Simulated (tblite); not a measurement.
# C4H9ClO (2-chloroethyl ethyl ether) at IPEA1-xTB

Aim: the vertical singlet–triplet gap of C4H9ClO (2-chloroethyl ethyl ether) at IPEA1-xTB, from 2 runs. Input form: a Python script.

The results are computed with tblite 0.8.0.

20 further runs of the same task are left out: 20 set aside as unsound or not needed.

## Step 1: The system as given

The species is C4H9ClO (15 atoms), meant as a singlet with charge 0. SMILES: `CCOCCCl`. The shape is that of a PBE0-D4/def2-TZVP optimisation. This is one conformer, not always the lowest.

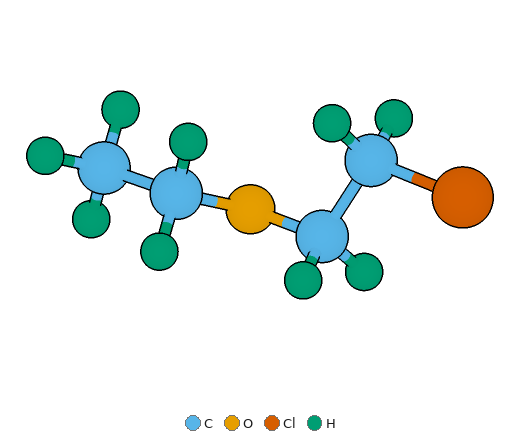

Viewed from a chosen angle; carbon blue, oxygen amber, chlorine orange, hydrogen teal.

## Step 2: Energy and forces at IPEA1-xTB

File geom.xyz:

```xyz
15

C      0.446910    -2.343120    -0.072080
C      0.664010    -0.853380    -0.015630
O     -0.448870    -0.216840    -0.605540
C     -0.352230     1.181190    -0.659050
C     -0.804940     1.814990     0.643150
Cl    -0.701940     3.587860     0.523300
H     -0.452990    -2.621690     0.479450
H      0.331820    -2.674280    -1.105750
H      1.298130    -2.867000     0.367880
H      0.793480    -0.528730     1.026570
H      1.577870    -0.572640    -0.559900
H      0.671920     1.501350    -0.892950
H     -1.001940     1.520450    -1.469010
H     -0.179950     1.514470     1.482950
H     -1.841280     1.557350     0.856610
```

File run.py:

```python
"""IPEA1-xTB energy and gradient"""
import json
import numpy as np
from tblite.interface import Calculator
from tblite.interface import symbols_to_numbers

symbols = list(map(str, np.loadtxt("geom.xyz", skiprows=2, usecols=0, dtype=str, ndmin=1)))
numbers = np.array(symbols_to_numbers(symbols))
positions = np.loadtxt("geom.xyz", skiprows=2, usecols=(1, 2, 3), ndmin=2) / 0.5291772

calculator = Calculator("IPEA1-xTB", numbers, positions, charge=0, uhf=0)
calculator.set("accuracy", 0.1)
calculator.add("spin-polarization", 1.0)
wfn = calculator.singlepoint()

print(f"E(total): {wfn.get('energy') * 2625.4996:.8f} kJ/mol")
eps = np.atleast_2d(wfn.get("orbital-energies")) * 27.211386
occ = np.atleast_2d(wfn.get("orbital-occupations"))
filled = occ.sum(axis=0) if eps.shape[0] == 1 else occ[0]
homo = np.nonzero(filled > 0.5)[0].max()
print("  MO   occupation   energy/eV")
for i in range(max(0, homo - 4), min(eps.shape[1], homo + 5)):
    print(f"{i + 1:4d} {filled[i]:10.4f} {eps[0, i]:12.4f}")
mu = wfn.get("dipole") * 2.541746
print(f"|mu|: {np.linalg.norm(mu):.4f} D, components " + " ".join(f"{c:.4f}" for c in mu))
q = wfn.get("charges")
g = wfn.get("gradient")
print("atom     charge      dE/dx        dE/dy        dE/dz   (Eh/bohr)")
for i, s in enumerate(symbols):
    print(f"{s:<2}{i + 1:<3} {q[i]:9.4f} {g[i, 0]:12.7f} {g[i, 1]:12.7f} {g[i, 2]:12.7f}")
print(f"gradient norm {np.linalg.norm(g):.6f} Eh/bohr")
out = {k: np.asarray(wfn.get(k)).tolist() for k in ("energy", "gradient", "charges", "dipole", "orbital-energies", "orbital-occupations")}
out.update(symbols=symbols, positions=(positions * 0.529177210903).tolist())
json.dump(out, open("results.json", "w"))
```

On the command line:

```sh
python run.py
```

What it wrote:

```text
------------------------------------------------------------
  cycle        total energy    energy error   density error
------------------------------------------------------------
      1     -23.78811272648  -2.4063234E+01   3.0992281E-01
      2     -23.85214038730  -6.4027661E-02   1.9233329E-01
      3     -23.78530658214   6.6833805E-02   7.9035061E-02
      4     -23.87316707241  -8.7860490E-02   5.9949211E-03
      5     -23.87368289130  -5.1581890E-04   2.5684324E-03
      6     -23.87373973183  -5.6840529E-05   5.6141286E-04
      7     -23.87374094271  -1.2108738E-06   3.2324582E-04
      8     -23.87374205733  -1.1146260E-06   5.7731486E-05
      9     -23.87374206832  -1.0991958E-08   3.6169537E-05
     10     -23.87374207268  -4.3535948E-09   5.6459062E-06
     11     -23.87374207293  -2.5620395E-10   1.8394738E-06
------------------------------------------------------------

 total:                                   0.012 sec
E(total): -62680.50026299 kJ/mol
  MO   occupation   energy/eV
  15     1.0000     -13.8829
  16     1.0000     -13.4510
  17     1.0000     -12.8467
  18     1.0000     -12.6172
  19     1.0000     -11.8930
  20     0.0000      -5.9056
  21     0.0000      -5.7333
  22     0.0000      -4.0055
  23     0.0000      -2.1543
|mu|: 2.7971 D, components 1.3421 -2.3122 0.8224
atom     charge      dE/dx        dE/dy        dE/dz   (Eh/bohr)
C 1     -0.0611    0.0042186    0.0090150    0.0023657
C 2      0.0532   -0.0051526   -0.0054768   -0.0022094
O 3     -0.2666    0.0004629    0.0039546   -0.0016188
C 4      0.0552    0.0008473   -0.0099246    0.0039979
C 5      0.0270    0.0007766   -0.0109071   -0.0051809
Cl6     -0.1738    0.0005565    0.0190781    0.0008640
H 7      0.0291   -0.0002012   -0.0005877   -0.0003055
H 8      0.0295   -0.0004754   -0.0003163   -0.0000457
H 9      0.0339   -0.0002867   -0.0019754    0.0000555
H 10     0.0355    0.0000448    0.0002999    0.0003672
H 11     0.0379   -0.0007825    0.0009715   -0.0009112
H 12     0.0450    0.0000862    0.0000551   -0.0006027
H 13     0.0483    0.0004584    0.0002912    0.0007789
H 14     0.0515    0.0001611   -0.0018273    0.0021544
H 15     0.0554   -0.0007141   -0.0026502    0.0002907
gradient norm 0.028905 Eh/bohr
```

Run time: 0.14 s. Hardware: 1 thread of Arm Neoverse V2, shared host.

## Step 3: The triplet

File calc.py:

```python
"""IPEA1-xTB energy and gradient"""
import json
import numpy as np
from tblite.interface import Calculator

symbols = ["C", "C", "O", "C", "C", "Cl", "H", "H", "H", "H", "H", "H", "H", "H", "H"]
numbers = np.array([6, 6, 8, 6, 6, 17, 1, 1, 1, 1, 1, 1, 1, 1, 1])
positions = np.array([
    [0.446910, -2.343120, -0.072080],
    [0.664010, -0.853380, -0.015630],
    [-0.448870, -0.216840, -0.605540],
    [-0.352230, 1.181190, -0.659050],
    [-0.804940, 1.814990, 0.643150],
    [-0.701940, 3.587860, 0.523300],
    [-0.452990, -2.621690, 0.479450],
    [0.331820, -2.674280, -1.105750],
    [1.298130, -2.867000, 0.367880],
    [0.793480, -0.528730, 1.026570],
    [1.577870, -0.572640, -0.559900],
    [0.671920, 1.501350, -0.892950],
    [-1.001940, 1.520450, -1.469010],
    [-0.179950, 1.514470, 1.482950],
    [-1.841280, 1.557350, 0.856610],
]) / 0.5291772  # angstrom to bohr

xtb = Calculator("IPEA1-xTB", numbers, positions, charge=0, uhf=2)
xtb.set("verbosity", 0)
xtb.set("accuracy", 0.1)
xtb.add("spin-polarization", 1.0)
result = xtb.singlepoint()

print(f"Energy: {result.get('energy') * 627.5095:.8f} kcal/mol")
eps = np.atleast_2d(result.get("orbital-energies")) * 27.211386
occ = np.atleast_2d(result.get("orbital-occupations"))
filled = occ.sum(axis=0) if eps.shape[0] == 1 else occ[0]
homo = np.nonzero(filled > 0.5)[0].max()
print(f"HOMO {eps[0, homo]:.4f} eV")
if homo + 1 < eps.shape[1]:
    print(f"LUMO {eps[0, homo + 1]:.4f} eV, gap {eps[0, homo + 1] - eps[0, homo]:.4f} eV")
mu = result.get("dipole") * 2.541746
print(f"|mu|: {np.linalg.norm(mu):.4f} D, components " + " ".join(f"{c:.4f}" for c in mu))
q = result.get("charges")
g = result.get("gradient")
print("atom     charge      dE/dx        dE/dy        dE/dz   (Eh/bohr)")
for i, s in enumerate(symbols):
    print(f"{s:<2}{i + 1:<3} {q[i]:9.4f} {g[i, 0]:12.7f} {g[i, 1]:12.7f} {g[i, 2]:12.7f}")
print(f"gradient norm {np.linalg.norm(g):.6f} Eh/bohr")
out = {k: np.asarray(result.get(k)).tolist() for k in ("energy", "gradient", "charges", "dipole", "orbital-energies", "orbital-occupations")}
out.update(symbols=symbols, positions=(positions * 0.529177210903).tolist())
json.dump(out, open("results.json", "w"))
```

On the command line:

```sh
python calc.py
```

What it wrote:

```text
Energy: -14840.68650804 kcal/mol
HOMO -5.9453 eV
LUMO -5.6924 eV, gap 0.2529 eV
|mu|: 1.7949 D, components 1.1552 -1.3128 0.4048
atom     charge      dE/dx        dE/dy        dE/dz   (Eh/bohr)
C 1     -0.0549    0.0033696    0.0083458   -0.0000689
C 2      0.0587    0.0137924    0.0033770    0.0160429
O 3     -0.1741   -0.0252752   -0.0203961   -0.0147350
C 4      0.0658   -0.0047522    0.0145098    0.0167572
C 5      0.0153    0.0121925    0.0041254   -0.0188081
Cl6     -0.1129   -0.0010386   -0.0001778    0.0030887
H 7      0.0016   -0.0030093    0.0002239    0.0014619
H 8      0.0045   -0.0009774   -0.0004748   -0.0035096
H 9      0.0084    0.0008032   -0.0030942    0.0005628
H 10     0.0363   -0.0004986   -0.0016985    0.0064930
H 11     0.0261    0.0033521   -0.0010068   -0.0081204
H 12     0.0293    0.0057789    0.0015402   -0.0054967
H 13     0.0368    0.0014231    0.0012327   -0.0043241
H 14     0.0311   -0.0030149   -0.0019904    0.0076421
H 15     0.0278   -0.0021455   -0.0045161    0.0030142
gradient norm 0.056643 Eh/bohr
```

It took 0.14 s on 1 thread of Arm Neoverse V2, shared host.

## Step 4: What came out

At IPEA1-xTB:

```
                                        quantity         value
                           singlet: total energy  -23.87374 Eh
                          singlet: dipole moment        2.80 D
                            singlet: HOMO energy     -11.89 eV
                            singlet: LUMO energy      -5.91 eV
                          singlet: HOMO–LUMO gap       5.99 eV
               singlet: largest force on an atom    0.982 eV/Å
                           triplet: total energy  -23.65014 Eh
                          triplet: dipole moment        1.79 D
  triplet: HOMO energy (as the program lists it)      -5.95 eV
  triplet: LUMO energy (as the program lists it)      -5.69 eV
               triplet: largest force on an atom    1.834 eV/Å
vertical energy of the triplet above the singlet      6.085 eV
```

In words: At this shape the triplet lies 6.08 eV (587 kJ/mol) above the singlet. The largest force (singlet) is 0.98 eV/Å: the shape isn't a stationary point for this species at this level.
